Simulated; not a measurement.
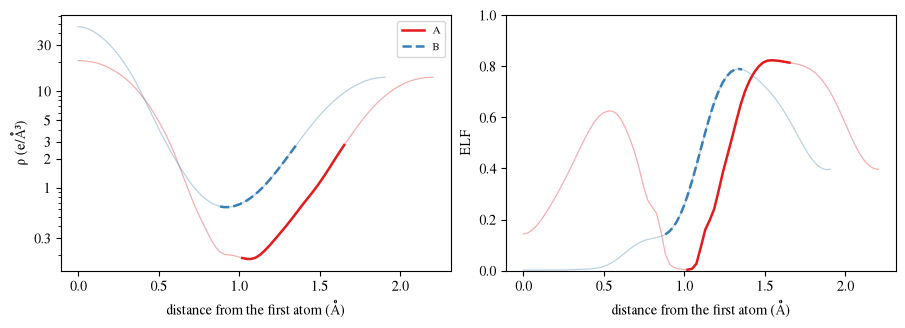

Figure. Na₂ZnF₄. Valence charge density (pseudo) and electron localisation function along straight lines between neighbouring atoms. Thin, pale parts lie inside the atomic spheres.

Space group I-4; a cell that goes back to a database of computed crystals (as listed there, or changed since), not necessarily the ambient phase; started from the Al2ZnS4-82 prototype, which need not be the ambient phase.

Method: DFT, PBEsol, plane waves, PAW.

The density is the valence pseudo-density of a PAW calculation; it isn't the true density close to the nuclei.

Q: Which curve belongs to which contact (Na–F and Zn–F)? The first atom named is at distance zero.

A: Curve A: Na–F (2.20 Å): the density is about 0.19 e/Å³ at the midpoint; the ELF peaks at about 0.80 in the valence shell of F, 0.7 Å from its nucleus, and is about 0.10 at the midpoint: a closed-shell, largely ionic contact. Curve B: Zn–F (1.91 Å): the density is about 0.64 e/Å³ at the midpoint; the ELF peaks at about 0.80 in the valence shell of F, 0.6 Å from its nucleus, and is about 0.20 at the midpoint: no shared electron pair shows on this line.

Timing: the PBEsol relaxation behind this (7 atoms in its input) took 94 s of wall time on 4 threads of Arm Neoverse V1, with a peak memory of 0.53 GiB. Launch command: `dft run input.yaml --threads 4 --pin off --max-ram 4608MiB --backend cpu --events-out ev --progress --plain --runs-dir out`. The host was shared with other jobs. The program was a development build.
